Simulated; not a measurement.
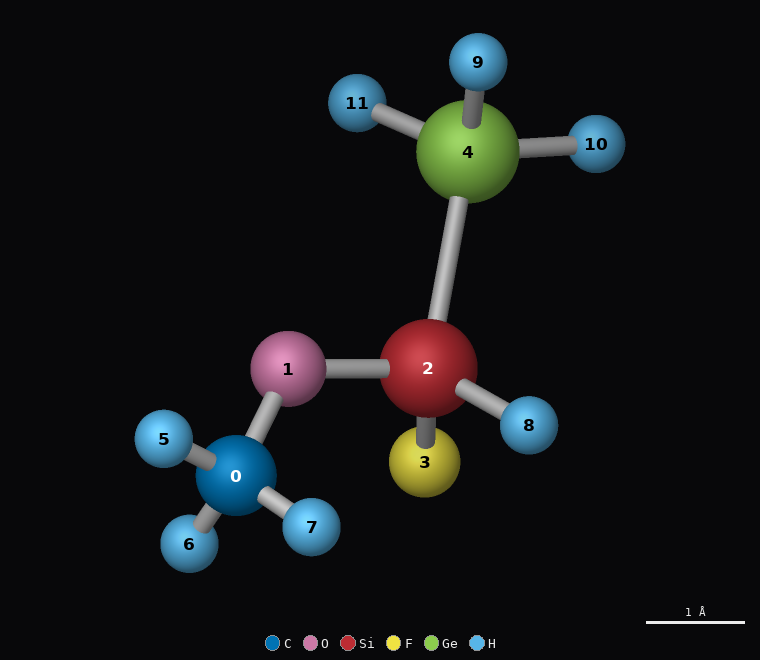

The picture shows the input geometry. Atoms are numbered from 0, in the order of the input.

Input file:

```yaml
crystal:
  periodic: [false, false, false]
  atoms:
    - {symbol: C, position_ang: [-1.736593, 0.942056, 1.176210]}
    - {symbol: O, position_ang: [-0.655914, 0.727371, 0.290500]}
    - {symbol: Si, position_ang: [0.038567, -0.715964, 0.001235]}
    - {symbol: F, position_ang: [-0.966520, -1.669177, -0.806929]}
    - {symbol: Ge, position_ang: [1.967095, -0.305488, -1.319109]}
    - {symbol: H, position_ang: [-1.738656, 1.994006, 1.464637]}
    - {symbol: H, position_ang: [-2.686203, 0.706815, 0.688082]}
    - {symbol: H, position_ang: [-1.642486, 0.330226, 2.080454]}
    - {symbol: H, position_ang: [0.287086, -1.419865, 1.289308]}
    - {symbol: H, position_ang: [2.969125, 0.551263, -0.528813]}
    - {symbol: H, position_ang: [2.650502, -1.631522, -1.690902]}
    - {symbol: H, position_ang: [1.590997, 0.435078, -2.610771]}
basis:
  gaussian: {orbitals: "6-31G*"}
magnetization: {spin_polarized: true, initial_magnetization: 0}
hamiltonian: {xc: {name: revPBE}}
md: {timestep: 1 fs, n_steps: 30, ensemble: nve, temperature: 1000, initial_velocities: maxwell_boltzmann, seed: 771}
```

Command:

```sh
dft run in.yaml --threads 4 --pin off --events-out ev --progress --plain --max-ram 11315MiB
```

Result (its end):

```
mean field -70296.01077123 eV, -2583.3307474954 hartree, gradient 1.3e-5 eV, S^2 0.000000; 1 other end points of the search recorded, 0 dependent functions left out
the calculation of the forces begins
reference -70296.01082721 eV, -2583.3307495524 hartree; 38, 38 occupied and 75, 75 virtual orbitals, 1311 factors
md step    30: t =    30.00 fs  T =   385.9 K  F+E_penalty+E_count = -70296.01077123 eV  E_kin = 0.498788 eV  conserved = -70295.51198307 eV  (32 SCF iters)
Total energy: -70296.01082721 eV, -2583.3307495524 hartree
Atom 0 at    -1.879452     0.996329     1.333195 Å, force     0.845086    -0.195432     0.144233 eV/Å
Atom 1 at    -0.865292     0.863676     0.253681 Å, force     0.501151    -1.550393     0.225108 eV/Å
Atom 2 at    -0.024808    -0.734274     0.029230 Å, force    -1.291401     2.511445    -0.505774 eV/Å
Atom 3 at    -1.027451    -1.777530    -0.737852 Å, force     0.038343     0.070901    -0.547018 eV/Å
Atom 4 at     2.083655    -0.305869    -1.372748 Å, force    -2.249507    -1.795126     0.191023 eV/Å
Atom 5 at    -1.972853     2.129307     1.654799 Å, force    -0.059358    -2.003114    -0.867042 eV/Å
Atom 6 at    -2.844201     0.471071     1.037957 Å, force     0.576127     1.010489     0.119889 eV/Å
Atom 7 at    -1.491270     0.413330     2.213658 Å, force    -0.324516     0.491041    -0.114888 eV/Å
Atom 8 at    -0.052898    -1.428250     1.327001 Å, force     0.639818    -0.004592     0.800872 eV/Å
Atom 9 at     3.234209    -0.305866    -0.444718 Å, force     1.176042    -0.183742     0.730337 eV/Å
Atom 10 at     2.024709    -1.483486    -2.443042 Å, force     0.301273     0.282973     0.479305 eV/Å
Atom 11 at     2.073757     0.939572    -2.156901 Å, force    -0.153057     1.365551    -0.656044 eV/Å
Dipole moment:     0.227844     0.047895     0.245585 e Å
```

The run converged.

Timing: a run of the calculation behind this (12 atoms in its input) took 82 s of wall time on 4 threads of Arm Neoverse V1. The host was shared, so the time is rough. The program was a development build.
